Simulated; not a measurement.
GaNH5: geometry relaxation (part 2 of 2)

Continued. System: GaNH5, multiplicity 2. Method: UKS PBE0/def2-SVP. The input holds or restrains some coordinates. It belongs to a series of runs on one base structure; here: pulled along the bonds that form and break, towards end B.

Geometry of the input (Å):
```
Ga 0.0000  0.0000  0.0000
H  0.0000  0.0000  1.8200
H  1.3596  0.0000  -0.7850
H  -1.3596  0.0000  -0.7850
N  0.0000  0.0000  3.1800
H  -0.4960  -0.7725  3.7100
H  0.4960  0.7725  3.7100
```

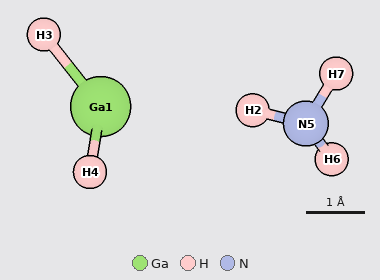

Fig. 1: The geometry at step 12 of the log (ball-and-stick view, seen at a tilt; atoms are numbered from 1 in the order of the input).

## Trajectory as extended XYZ (Å, eV, eV/Å), 22 frames, from step=1 to step=22
```
7
Properties=species:S:1:pos:R:3:forces:R:3 step=1 energy=-53929.12559
Ga    0.0000    0.0000    0.0000    0.0000   0.0000  -0.2316
H     0.0000    0.0000    1.8200    0.0000   0.0000   3.6767
H     1.3596    0.0000   -0.7850    0.2118   0.0100  -0.0246
H    -1.3596    0.0000   -0.7850   -0.2118  -0.0100  -0.0246
N     0.0000    0.0000    3.1800    0.0000   0.0000  -1.1233
H    -0.4960   -0.7725    3.7100    0.9128   1.4489  -1.1363
H     0.4960    0.7725    3.7100   -0.9128  -1.4489  -1.1363
7
Properties=species:S:1:pos:R:3:forces:R:3 step=2 energy=-53929.96164
Ga    0.0000    0.0000   -0.1534    0.0000   0.0000   0.9333
H     0.0000    0.0000    2.0149    0.0000   0.0000   3.9137
H     1.3702    0.0001   -0.7926    0.9224   0.0034  -0.6396
H    -1.3702   -0.0001   -0.7926   -0.9224  -0.0034  -0.6396
N     0.0000    0.0000    3.1720    0.0000   0.0000  -1.6721
H    -0.4896   -0.7622    3.7008    0.8281   1.2986  -0.9478
H     0.4896    0.7622    3.7008   -0.8281  -1.2986  -0.9478
7
Properties=species:S:1:pos:R:3:forces:R:3 step=3 energy=-53930.27248
Ga    0.0000    0.0000   -0.2959    0.0000   0.0000   1.5129
H     0.0000    0.0000    2.2099    0.0000   0.0000  -1.9317
H     1.3963    0.0000   -0.8141    1.1923  -0.0003  -0.9008
H    -1.3963    0.0000   -0.8141   -1.1923   0.0003  -0.9008
N     0.0000    0.0000    3.1815    0.0000   0.0000   2.8626
H    -0.4771   -0.7430    3.6914    0.3637   0.5655  -0.3211
H     0.4771    0.7430    3.6914   -0.3637  -0.5655  -0.3211
7
Properties=species:S:1:pos:R:3:forces:R:3 step=4 energy=-53930.47957
Ga    0.0000    0.0000   -0.4407    0.0000   0.0000   1.0078
H     0.0000    0.0000    2.3055    0.0000   0.0000   1.1397
H     1.4415   -0.0004   -1.0036    0.3013  -0.0015  -0.5475
H    -1.4415    0.0004   -1.0036   -0.3013   0.0015  -0.5475
N     0.0000    0.0000    3.3387    0.0000   0.0000  -1.6805
H    -0.4669   -0.7285    3.8268   -0.2213  -0.3496   0.3140
H     0.4669    0.7285    3.8268    0.2213   0.3496   0.3140
7
Properties=species:S:1:pos:R:3:forces:R:3 step=5 energy=-53930.59917
Ga    0.0000    0.0000   -0.3937   -0.0002  -0.0008   0.0931
H     0.0016   -0.0013    2.3769    0.0050  -0.0006   1.0779
H     1.3623   -0.0252   -1.1856    0.2321  -0.0040  -0.0818
H    -1.3624    0.0255   -1.1852   -0.2318   0.0047  -0.0812
N    -0.0027    0.0017    3.4065   -0.0289  -0.0045  -0.8845
H    -0.4307   -0.7504    3.9157   -0.0033  -0.0238  -0.0657
H     0.4319    0.7497    3.9154    0.0272   0.0290  -0.0578
7
Properties=species:S:1:pos:R:3:forces:R:3 step=6 energy=-53930.70385
Ga   -0.0001   -0.0001   -0.3957   -0.0189  -0.0313  -0.0722
H     0.0602   -0.0349    2.3780   -0.0753   0.0461   1.9221
H     1.3896   -0.0263   -1.1806   -0.0157   0.0143  -0.0075
H    -1.3903    0.0271   -1.1798    0.0407   0.0125   0.0261
N    -0.1718    0.0988    3.4048   -0.0648   0.0076  -0.5891
H    -0.3742   -0.7836    3.9117    0.5585   0.8422  -0.6445
H     0.4866    0.7190    3.9116   -0.4244  -0.8915  -0.6348
7
Properties=species:S:1:pos:R:3:forces:R:3 step=7 energy=-53930.84980
Ga    0.1199   -0.0198   -0.3572   -0.1148  -0.0215  -0.1696
H    -0.0457   -0.0425    2.4151   -0.1768   0.0843   0.8823
H     1.3980   -0.0164   -1.3159   -0.0077   0.0125   0.0307
H    -1.3564    0.0405   -0.9831    0.1246   0.0043   0.0811
N    -0.3061    0.1481    3.4095    0.6214  -0.2566  -0.2375
H    -0.3142   -0.7759    3.8807    0.1162   0.6487  -0.3450
H     0.5044    0.6660    3.8009   -0.5630  -0.4718  -0.2419
7
Properties=species:S:1:pos:R:3:forces:R:3 step=8 energy=-53930.86991
Ga    0.1842   -0.0814   -0.3568    0.1856  -0.0350  -0.0881
H     0.0106   -0.1544    2.4087   -0.1374   0.2868   0.7253
H     1.3906    0.0477   -1.4106   -0.1414   0.0126   0.0805
H    -1.3359    0.0647   -0.7857   -0.0527   0.0216  -0.0451
N    -0.3249    0.1638    3.3434    0.0464  -0.3402  -0.7103
H    -0.3832   -0.6942    3.8878   -0.1415  -0.1648   0.0667
H     0.4586    0.6539    3.7632    0.2411   0.2189  -0.0289
7
Properties=species:S:1:pos:R:3:forces:R:3 step=9 energy=-53930.88049
Ga    0.1688   -0.0972   -0.3450    0.0863  -0.0368  -0.0773
H     0.0769   -0.1921    2.4200   -0.1913   0.2340   0.6234
H     1.3750    0.0596   -1.3842   -0.0433   0.0197   0.0337
H    -1.3397    0.0816   -0.8052   -0.0516   0.0170  -0.0083
N    -0.3155    0.1550    3.3189    0.1261  -0.2649  -0.6761
H    -0.4075   -0.6814    3.8917   -0.0923  -0.1208   0.0710
H     0.4420    0.6744    3.7538    0.1661   0.1518   0.0335
7
Properties=species:S:1:pos:R:3:forces:R:3 step=10 energy=-53930.89060
Ga    0.1617   -0.1310   -0.3384   -0.0015  -0.0416  -0.0455
H     0.1353   -0.2338    2.4283   -0.2019   0.1997   0.5350
H     1.3659    0.0896   -1.3606    0.0110   0.0317  -0.0072
H    -1.3459    0.0942   -0.7891   -0.0219   0.0117   0.0068
N    -0.3036    0.1520    3.2861    0.1896  -0.1761  -0.6314
H    -0.4474   -0.6582    3.8845   -0.0690  -0.1072   0.0930
H     0.4340    0.6872    3.7392    0.0936   0.0819   0.0494
7
Properties=species:S:1:pos:R:3:forces:R:3 step=11 energy=-53930.87887 accepted=F
Ga    0.1407   -0.1837   -0.3241   -0.0033  -0.0346  -0.1040
H     0.2952   -0.3445    2.4495   -0.7566   0.5887   1.2796
H     1.3434    0.1525   -1.3274   -0.0191   0.0344   0.0534
H    -1.3622    0.1095   -0.7597   -0.0023   0.0017   0.0373
N    -0.2667    0.1469    3.2070    0.5738  -0.9932  -0.5340
H    -0.5590   -0.5917    3.8762    0.2131   0.4445  -0.6124
H     0.4087    0.7110    3.7285   -0.0057  -0.0415  -0.1199
7
Properties=species:S:1:pos:R:3:forces:R:3 step=12 energy=-53930.90134
Ga    0.1492   -0.2064   -0.3357   -0.0016   0.0082  -0.1210
H     0.2170   -0.2846    2.4344   -0.3618   0.2599   0.7477
H     1.3565    0.1594   -1.3260   -0.0533   0.0115   0.0688
H    -1.3584    0.0971   -0.7566    0.0294  -0.0099   0.0312
N    -0.2790    0.1632    3.2368    0.3504  -0.5177  -0.4313
H    -0.5315   -0.6136    3.8634    0.0881   0.2822  -0.2740
H     0.4462    0.6848    3.7337   -0.0511  -0.0342  -0.0214
7
Properties=species:S:1:pos:R:3:forces:R:3 step=13 energy=-53930.92167
Ga    0.1134   -0.2500   -0.3216    0.0000  -0.0046  -0.0977
H     0.2900   -0.3369    2.4428   -0.3807   0.3047   0.7180
H     1.3526    0.2019   -1.2356   -0.0629   0.0223   0.0733
H    -1.3798    0.1033   -0.7518    0.0246  -0.0051   0.0253
N    -0.2506    0.1641    3.1819    0.3625  -0.5726  -0.3644
H    -0.5721   -0.5748    3.8235    0.0971   0.2835  -0.3036
H     0.4465    0.6925    3.7107   -0.0405  -0.0282  -0.0509
7
Properties=species:S:1:pos:R:3:forces:R:3 step=14 energy=-53930.95678
Ga    0.0684   -0.3133   -0.2889    0.0506   0.0493  -0.1353
H     0.4028   -0.4303    2.4667   -0.6407   0.5875   0.9039
H     1.3321    0.2707   -1.1043   -0.1089  -0.0118   0.1551
H    -1.4018    0.1109   -0.7299   -0.0096  -0.0149   0.0425
N    -0.2051    0.1636    3.0901    0.5654  -0.9315  -0.3496
H    -0.6417   -0.5044    3.7486    0.1755   0.3392  -0.4780
H     0.4454    0.7027    3.6677   -0.0323  -0.0178  -0.1386
7
Properties=species:S:1:pos:R:3:forces:R:3 step=15 energy=-53931.02301
Ga    0.0294   -0.3220   -0.2090   -0.0059  -0.0535  -0.0341
H     0.5328   -0.5526    2.5154   -1.0941   1.0126   0.9279
H     1.3079    0.3300   -0.9380   -0.0967   0.0527   0.1631
H    -1.4397    0.0918   -0.6635    0.0037   0.0285   0.0470
N    -0.1403    0.1523    2.9545    0.7440  -1.5203  -0.0199
H    -0.7367   -0.4110    3.6063    0.5293   0.4900  -0.8438
H     0.4465    0.7115    3.5843   -0.0803  -0.0101  -0.2402
7
Properties=species:S:1:pos:R:3:forces:R:3 step=16 energy=-53931.18033
Ga    0.0024   -0.3805   -0.1119   -0.0207   0.1791  -0.0356
H     0.6063   -0.6456    2.5794   -0.9386   0.9697   0.5666
H     1.2509    0.3999   -0.7735   -0.0426  -0.0505   0.2564
H    -1.4402    0.1030   -0.5906   -0.0591  -0.0476   0.1185
N    -0.0742    0.1277    2.8291    0.5660  -1.4271   0.2185
H    -0.7905   -0.3329    3.4360    0.5729   0.3656  -0.7852
H     0.4453    0.7283    3.4815   -0.0781   0.0108  -0.3391
7
Properties=species:S:1:pos:R:3:forces:R:3 step=17 energy=-53931.39860
Ga   -0.0410   -0.3193    0.0096    0.0531  -0.1589   0.1600
H     0.6761   -0.7355    2.6553   -0.9794   1.1070   0.2273
H     1.2741    0.4092   -0.5793   -0.2134   0.0712   0.2675
H    -1.5022    0.0900   -0.4900    0.0644   0.1330   0.1469
N    -0.0156    0.0672    2.6888    0.7238  -1.0804   0.4816
H    -0.8108   -0.2877    3.2589    0.4709   0.1547  -0.6957
H     0.4193    0.7760    3.3068   -0.1195  -0.2267  -0.5876
7
Properties=species:S:1:pos:R:3:forces:R:3 step=18 energy=-53931.64322
Ga   -0.0585   -0.3877    0.1274    0.0776   0.2457   0.1574
H     0.7242   -0.7873    2.7512   -1.0734   1.2913  -0.1879
H     1.2094    0.4547   -0.4051   -0.0726  -0.1054   0.2507
H    -1.4835    0.1523   -0.3711    0.0042  -0.0251   0.2418
N     0.0404    0.0076    2.5616    0.7478  -0.8754   0.8599
H    -0.8243   -0.2583    3.0686    0.4222  -0.0049  -0.5349
H     0.3924    0.8188    3.1174   -0.1058  -0.5262  -0.7870
7
Properties=species:S:1:pos:R:3:forces:R:3 step=19 energy=-53931.82519
Ga   -0.0573   -0.3498    0.2063    0.0618  -0.0974   0.0394
H     0.7290   -0.7891    2.8176   -0.7561   0.8828  -0.4683
H     1.2317    0.4553   -0.3009   -0.0782   0.0107   0.2035
H    -1.5049    0.1681   -0.2431    0.0778   0.0637   0.2541
N     0.0565   -0.0532    2.4798    0.5949  -0.2292   0.9525
H    -0.8283   -0.2669    2.9644    0.2270  -0.0299  -0.3752
H     0.3733    0.8356    2.9258   -0.1272  -0.6006  -0.6060
7
Properties=species:S:1:pos:R:3:forces:R:3 step=20 energy=-53931.91714
Ga   -0.0504   -0.4272    0.1860    0.0471   0.2857   0.3214
H     0.7415   -0.7558    2.8139   -0.6082   0.6913  -0.3800
H     1.2335    0.4557   -0.1584    0.0432  -0.0626  -0.0650
H    -1.4872    0.2259   -0.0529   -0.0292  -0.0451   0.0035
N     0.0616   -0.0686    2.4172    0.4850  -0.5704   0.6288
H    -0.8371   -0.2847    2.8602    0.1110   0.0051  -0.1379
H     0.3381    0.8547    2.7840   -0.0490  -0.3040  -0.3709
7
Properties=species:S:1:pos:R:3:forces:R:3 step=21 energy=-53931.95644
Ga   -0.0484   -0.4076    0.2035    0.0227   0.0990   0.2483
H     0.7595   -0.7300    2.8351   -0.5072   0.4326  -0.2795
H     1.2600    0.4378   -0.1404    0.0041  -0.0108  -0.0428
H    -1.4880    0.2541    0.0140   -0.0024   0.0041  -0.0291
N     0.0558   -0.0975    2.4112    0.4712  -0.4417   0.2158
H    -0.8462   -0.3115    2.8384    0.0503  -0.0117   0.0014
H     0.3073    0.8546    2.6883   -0.0388  -0.0716  -0.1141
7
Properties=species:S:1:pos:R:3:forces:R:3 step=22 energy=-53931.96579
Ga   -0.0595   -0.3948    0.2268    0.0054  -0.0186   0.0682
H     0.7900   -0.6938    2.8461   -0.5024   0.4026  -0.3423
H     1.2759    0.3992   -0.1407   -0.0163   0.0025   0.0072
H    -1.4791    0.3069    0.0197    0.0247   0.0134   0.0086
N     0.0511   -0.1149    2.4058    0.4892  -0.4055   0.2894
H    -0.8320   -0.3612    2.8541    0.0150   0.0101  -0.0219
H     0.2535    0.8585    2.6383   -0.0157  -0.0045  -0.0092
```

## Results in brief

| quantity | value |
| --- | --- |
| outcome | converged under the restraints of the input |
| total energy | −53931.9658 eV |
| mean-field energy | −53931.9658 eV |
| ⟨S²⟩ | 0.751 |
| largest force (length of the vector) at the end, held atoms and coordinates included | 0.729 eV/Å |
| hardware | 2 threads of Arm Neoverse V2, 24 GiB of memory available, shared host |
| wall time | 33 s (CPU time 62 s) |
| peak memory | 0.17 GiB |
